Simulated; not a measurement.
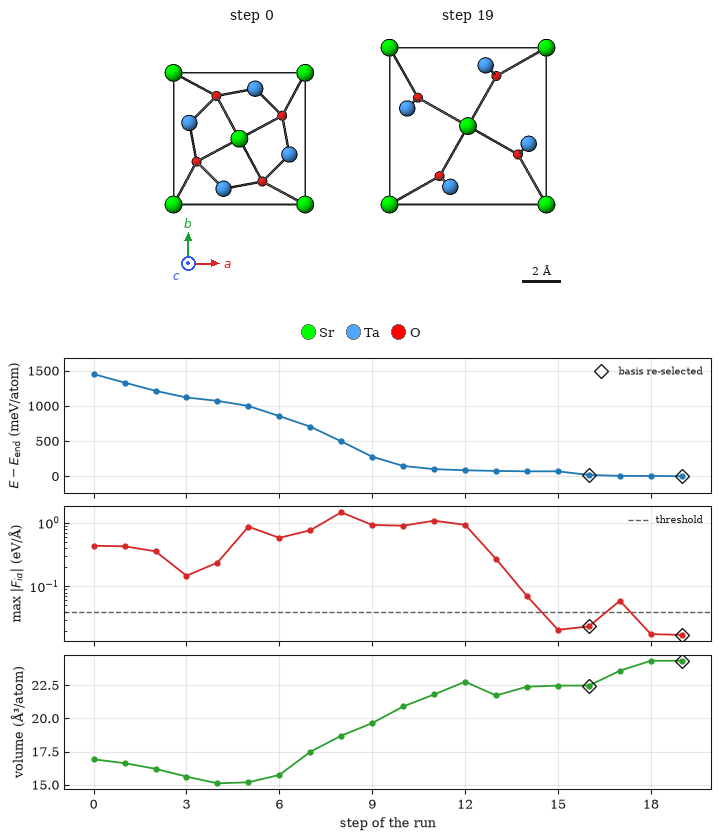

First and last geometry of a relaxation of a crystal of SrTa₂O₂ (a generated structure, set up in P4/mbm) (coarse preliminary run), with the history of the run. The picture is a ball-and-stick view of the cell of the calculation, seen along the c axis.

Theory: DFT PBE, scalar-relativistic, plane waves, PAW.

Input file:
```yaml
crystal:
  lattice:
    - [6.97882659, 0.0, 0.0]
    - [0.0, 6.97882659, 0.0]
    - [0.0, 0.0, 3.47387669]
  atoms:
    - { symbol: Sr, position: [0.0, 0.0, 0.0] }
    - { symbol: Sr, position: [0.5, 0.5, 0.0] }
    - { symbol: Ta, position: [0.1201405, 0.6201405, 0.0] }
    - { symbol: Ta, position: [0.8798595, 0.3798595, 0.0] }
    - { symbol: Ta, position: [0.6201405, 0.8798595, 0.0] }
    - { symbol: Ta, position: [0.3798595, 0.1201405, 0.0] }
    - { symbol: O, position: [0.6746062, 0.1746062, 0.5] }
    - { symbol: O, position: [0.3253938, 0.8253938, 0.5] }
    - { symbol: O, position: [0.1746062, 0.3253938, 0.5] }
    - { symbol: O, position: [0.8253938, 0.6746062, 0.5] }
basis:
  ecutwfc: 420
kpoints:
  mp_grid: { grid: [4, 4, 6] }
hamiltonian:
  xc: pbe
scf:
  occupations: { method: gaussian, width: 0.1 }
  lower_state_search: "off"
output:
  forces: true
  stress: true
  eigenvalues: true
relax:
  adjacent_minimum: "off"
  f_tol: 0.04
  max_steps: 70
  cell: { stress_tol: 0.4 }
```

Run as
```bash
dft run input.yaml --threads 1 --pin off --max-ram 2560MiB --backend cpu --events-out ev --progress --plain --runs-dir out
```

Did the run converge, and what did it change?

It converged. The energy falls by 1453 meV per atom in 17 accepted moves (19 points after the start). The largest force component goes from 0.44 to 0.017 eV/Å. Pressure: −0.97 GPa at the start and 0.16 GPa at the end. The SCF was repeated twice at an unchanged geometry on a basis and grid sized afresh for the cell, which shifted the energy by 52.2 meV per atom at most. The largest moves relative to the cell, 1.70 Å, are those of O7, O8, O9 and O10. O9 goes along [1 −1 0]. By element the largest moves are O 1.70 Å, Ta 0.09 Å. Sr stays in place. Cell: a = b 6.979 → 8.316 Å (+19.2 %), c 3.474 → 3.518 Å (+1.3 %). Volume +43.8 %. Near-neighbour distances that change, for instance: Ta3–O10 2.719 → 4.353 Å, Ta3–O8 2.668 → 1.933 Å, Sr1–Ta3 2.780 → 3.354 Å, Sr1–O10 3.108 → 3.522 Å. Near contacts open: Ta3–O10 (2.72 → 4.35 Å), Ta3–O9 (2.72 → 4.35 Å), Ta4–O10 (2.72 → 4.35 Å), Ta4–O9 (2.72 → 4.35 Å). Among the angles between lasting bonds that change: O10–Ta5–O10 81.2° → 131.1°, Ta5–O10–Ta5 81.2° → 131.1°, Ta6–Ta5–O10 139.4° → 114.5°. The space group stays P4/mbm (No. 127).

```csv
step,"E − E(0), meV/atom","largest force component, eV/Å","pressure, GPa","volume, Å³/atom",note
0,0.00,0.4351,-0.97,16.919,
1,-120.84,0.4267,-2.00,16.632,
2,-238.44,0.3556,-2.41,16.205,
3,-332.82,0.1471,-1.32,15.619,
4,-380.79,0.2359,1.06,15.112,
5,-452.76,0.8695,3.35,15.189,
6,-597.17,0.5791,9.01,15.744,
7,-747.66,0.7638,4.22,17.484,
8,-956.69,1.4613,2.29,18.697,
9,-1175.26,0.9241,5.28,19.645,
10,-1306.07,0.9016,0.83,20.893,
11,-1351.83,1.0791,4.26,21.802,
12,-1367.61,0.9291,-1.35,22.756,
13,-1377.27,0.2694,1.56,21.720,
14,-1382.63,0.0702,0.08,22.382,
15,-1382.70,0.0207,-0.09,22.465,
16,-1434.88,0.0234,2.44,22.465,"same geometry, new basis"
17,-1447.22,0.0593,0.51,23.585,
18,-1448.24,0.0177,0.09,24.333,
19,-1452.57,0.0172,0.16,24.333,"same geometry, new basis"
```

Cost: the PBE cell relaxation behind this (10 atoms in its input) took 9 min on one thread of Intel Xeon at 2.7 GHz, with a peak memory of 0.64 GiB. The host was shared, so the time is rough. The program was a development build.
